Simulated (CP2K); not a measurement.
# UPBE/DZVP-MOLOPT-SR-GTH (core potential) run of BF2 (SMILES F[B]F)

What is the energy change on altering one bond length of BF2 at UPBE/DZVP-MOLOPT-SR-GTH (core potential)? 

The results are computed with CP2K 2026.2.

2 further runs of the same task are left out: 2 set aside as unsound or not needed.

**1. Starting point**

BF2 has 3 atoms, charge 0, and is taken as a doublet. As SMILES, `F[B]F`. Geometry: relaxed at PBE0-D4/def2-TZVP.

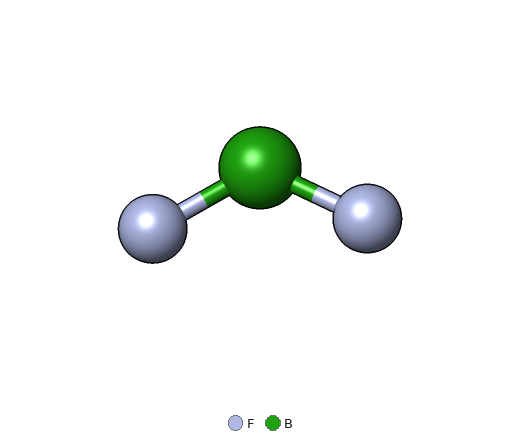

The structure, seen from a chosen angle (fluorine light blue, boron green).

**2. The energy at UPBE/DZVP-MOLOPT-SR-GTH (core potential)**

molecule.xyz reads:

```xyz
3

F      0.513100    -1.044300     0.160000
B      0.279000     0.240500     0.181300
F     -0.802900     0.738900    -0.354600
```

qs.inp reads:

```
&GLOBAL
   PROJECT qs
   RUN_TYPE ENERGY
   PRINT_LEVEL MEDIUM
&END GLOBAL

&FORCE_EVAL
   METHOD Quickstep
   &DFT
      BASIS_SET_FILE_NAME BASIS_MOLOPT
      POTENTIAL_FILE_NAME GTH_POTENTIALS
      MULTIPLICITY 2
      LSD T
      &QS
         METHOD GPW
         EPS_DEFAULT 1.0E-10
      &END QS
      # real-space grids
      &MGRID
         CUTOFF 400
         REL_CUTOFF 50
         NGRIDS 4
      &END MGRID
      # no periodic images
      &POISSON
         PERIODIC NONE
         POISSON_SOLVER MULTIPOLE
      &END POISSON
      &SCF
         SCF_GUESS ATOMIC
         EPS_SCF 1.0E-06
         MAX_SCF 40
         &OT
            MINIMIZER DIIS
            PRECONDITIONER FULL_ALL
         &END OT
         &OUTER_SCF
            EPS_SCF 1.0E-06
            MAX_SCF 10
         &END OUTER_SCF
      &END SCF
      # functional
      &XC
         &XC_FUNCTIONAL PBE
         &END XC_FUNCTIONAL
      &END XC
      &PRINT
         &MOMENTS
            PERIODIC F
            REFERENCE COM
            MAX_MOMENT 1
         &END MOMENTS
         &MO_CUBES
            NLUMO 1
            NHOMO -1
            WRITE_CUBE F
         &END MO_CUBES
         &HIRSHFELD OFF
         &END HIRSHFELD
      &END PRINT
   &END DFT
   &SUBSYS
      # vacuum box
      &CELL
         ABC 8.3 8.8 7.5
         PERIODIC NONE
      &END CELL
      &TOPOLOGY
         COORD_FILE_NAME molecule.xyz
         COORD_FILE_FORMAT XYZ
         &CENTER_COORDINATES
         &END CENTER_COORDINATES
      &END TOPOLOGY
      &KIND F
         BASIS_SET DZVP-MOLOPT-SR-GTH-q7
         POTENTIAL GTH-PBE-q7
      &END KIND
      &KIND B
         BASIS_SET DZVP-MOLOPT-SR-GTH-q3
         POTENTIAL GTH-PBE-q3
      &END KIND
   &END SUBSYS
&END FORCE_EVAL
```

Started as:

```
$ OMP_NUM_THREADS=1 cp2k.psmp -i qs.inp > qs.out 2>&1
```

Standard output (excerpt; [...] marks lines left out):

```text
CP2K| version string:                                       CP2K version 2026.2
[...]
 GLOBAL| Method name                                                        CP2K
[...]
 GLOBAL| Run type                                                         ENERGY
[...]
 DFT| Spin unrestricted (spin-polarized) Kohn-Sham calculation               UKS
 DFT| Multiplicity                                                             2
[...]
 DFT| Charge                                                                   0
[...]
 FUNCTIONAL| PBE:
 QS| Method:                                                                 GPW
[...]
 QS| Density cutoff [a.u.]:                                                200.0
[...]
 QS| Relative density cutoff [a.u.]:                                        25.0
[...]
                             - Atoms:                                          3
[...]
                             - Spherical basis functions:                     39
[...]
 Number of electrons:                                                          9
[...]
     1 OT DIIS     0.15E+00    1.2     0.15250594       -49.9761224898 -5.00E+01
[...]
    22 OT DIIS     0.15E+00    1.1     0.00000061       -51.3323860392 -1.27E-10
  *** SCF run converged in    22 steps ***
[...]
  Overlap energy of the core charge distribution:               0.00000270907086
  Self energy of the core charge distribution:               -134.68430442842072
  Core Hamiltonian energy:                                     38.28249379004211
  Hartree energy:                                              55.44795822855078
  Exchange-correlation energy:                                -10.37853633840521
  Total energy:                                               -51.33238603916217
[...]
                     Mulliken Population Analysis
 #  Atom  Element  Kind  Atomic population (alpha,beta) Net charge  Spin moment
       1     F        1         3.555138     3.563238    -0.118377    -0.008100
       2     B        2         1.889699     0.873610     0.236692     1.016089
       3     F        1         3.555163     3.563152    -0.118315    -0.007989
 # Total charge and spin        9.000000     8.000000     0.000000     1.000000
[...]
  Dipole moment [Debye]
    X=  0.1556955E+00 Y=  0.1474564E+00 Z=  0.1015133E+00  Total=      0.2372540
[...]
 HOMO - LUMO gap [eV] :    7.851581
 ENERGY| Total FORCE_EVAL ( QS ) energy [hartree]            -51.332386039162174
[...]
```

Wall time 28 s (1 thread of Intel Xeon Platinum 8488C (Sapphire Rapids), shared host); peak memory 0.66 GiB.

**3. The distorted shape, same level**

job.inp reads:

```
&GLOBAL
  PROJECT job
  RUN_TYPE ENERGY
  PRINT_LEVEL MEDIUM
&END GLOBAL

&FORCE_EVAL
  METHOD Quickstep
  &DFT
    BASIS_SET_FILE_NAME BASIS_MOLOPT
    POTENTIAL_FILE_NAME GTH_POTENTIALS
    MULTIPLICITY 2
    UNRESTRICTED_KOHN_SHAM T
    # Quickstep
    &QS
      METHOD GPW
      EPS_DEFAULT 1.0E-10
    &END QS
    &MGRID
      CUTOFF 400
      REL_CUTOFF 50
      NGRIDS 4
    &END MGRID
    # cluster boundary conditions
    &POISSON
      PERIODIC NONE
      POISSON_SOLVER MULTIPOLE
    &END POISSON
    # self-consistent field
    &SCF
      SCF_GUESS ATOMIC
      EPS_SCF 1.0E-06
      MAX_SCF 50
      &OT
        MINIMIZER DIIS
        PRECONDITIONER FULL_ALL
      &END OT
      &OUTER_SCF
        EPS_SCF 1.0E-06
        MAX_SCF 8
      &END OUTER_SCF
    &END SCF
    # functional
    &XC
      &XC_FUNCTIONAL PBE
      &END XC_FUNCTIONAL
    &END XC
    &PRINT
      &MOMENTS
        PERIODIC F
        REFERENCE COM
        MAX_MOMENT 1
      &END MOMENTS
      &MO_CUBES
        NLUMO 5
        NHOMO -1
        WRITE_CUBE F
      &END MO_CUBES
      &HIRSHFELD OFF
      &END HIRSHFELD
    &END PRINT
  &END DFT
  &SUBSYS
    # box in angstrom
    &CELL
      ABC 8.4 9.2 7.5
      PERIODIC NONE
    &END CELL
    &COORD
      UNIT bohr
      F      1.1023453    -2.7018813     0.2902789
      B      0.5272336     0.4544791     0.3426073
      F     -1.5172611     1.3963186    -0.6700969
    &END COORD
    &TOPOLOGY
      &CENTER_COORDINATES
      &END CENTER_COORDINATES
    &END TOPOLOGY
    &KIND F
      BASIS_SET DZVP-MOLOPT-SR-GTH-q7
      POTENTIAL GTH-PBE-q7
    &END KIND
    &KIND B
      BASIS_SET DZVP-MOLOPT-SR-GTH-q3
      POTENTIAL GTH-PBE-q3
    &END KIND
  &END SUBSYS
&END FORCE_EVAL
```

Started as:

```
$ OMP_NUM_THREADS=1 cp2k.psmp -i job.inp > job.out 2>&1
```

Standard output (excerpt; [...] marks lines left out):

```text
CP2K| version string:                                       CP2K version 2026.2
[...]
 GLOBAL| Method name                                                        CP2K
[...]
 GLOBAL| Run type                                                         ENERGY
[...]
 DFT| Spin unrestricted (spin-polarized) Kohn-Sham calculation               UKS
 DFT| Multiplicity                                                             2
[...]
 DFT| Charge                                                                   0
[...]
 FUNCTIONAL| PBE:
 QS| Method:                                                                 GPW
[...]
 QS| Density cutoff [a.u.]:                                                200.0
[...]
 QS| Relative density cutoff [a.u.]:                                        25.0
[...]
                             - Atoms:                                          3
[...]
                             - Spherical basis functions:                     39
[...]
 Number of electrons:                                                          9
[...]
     1 OT DIIS     0.15E+00    1.6     0.12772058       -50.1793099641 -5.02E+01
[...]
    21 OT DIIS     0.15E+00    1.5     0.00000083       -51.2839782669 -2.28E-10
  *** SCF run converged in    21 steps ***
[...]
  Overlap energy of the core charge distribution:               0.00000135383048
  Self energy of the core charge distribution:               -134.68430442842072
  Core Hamiltonian energy:                                     37.78782996586936
  Hartree energy:                                              55.85517791367974
  Exchange-correlation energy:                                -10.24268307186233
  Total energy:                                               -51.28397826690347
[...]
                     Mulliken Population Analysis
 #  Atom  Element  Kind  Atomic population (alpha,beta) Net charge  Spin moment
       1     F        1         3.716941     3.628222    -0.345163     0.088719
       2     B        2         1.750149     0.828179     0.421671     0.921970
       3     F        1         3.532909     3.543599    -0.076508    -0.010689
 # Total charge and spin        9.000000     8.000000     0.000000     1.000000
[...]
  Dipole moment [Debye]
    X= -0.3710408E+00 Y=  0.1974219E+01 Z=  0.2594024E-01  Total=      2.0089516
[...]
 HOMO - LUMO gap [eV] :    4.805063
 ENERGY| Total FORCE_EVAL ( QS ) energy [hartree]            -51.283978266903475
[...]
```

Wall time 34 s (1 thread of Intel Xeon Platinum 8488C (Sapphire Rapids), shared host); peak memory 0.74 GiB.

**4. Outcome**

At UPBE/DZVP-MOLOPT-SR-GTH (core potential):

| quantity | value |
| --- | --- |
| first shape: total energy | -51.33239 Eh |
| first shape: dipole moment | 0.24 D |
| first shape: HOMO energy (highest over α and β) | -5.75 eV |
| first shape: LUMO energy (lowest over α and β) | -2.61 eV |
| first shape: ⟨S²⟩ | 0.752 |
| distorted shape: total energy | -51.28398 Eh |
| distorted shape: dipole moment | 2.01 D |
| distorted shape: HOMO energy (highest over α and β) | -6.97 eV |
| distorted shape: LUMO energy (lowest over α and β) | -4.08 eV |
| distorted shape: ⟨S²⟩ | 0.754 |
| energy change with the F1–B2 bond stretched from 1.306 to 1.698 Å | 1.317 eV |

With the F1–B2 bond stretched from 1.306 to 1.698 Å the energy rises by 1.32 eV (30 kcal/mol). The first shape isn't relaxed at this level, so the change isn't measured from a minimum.
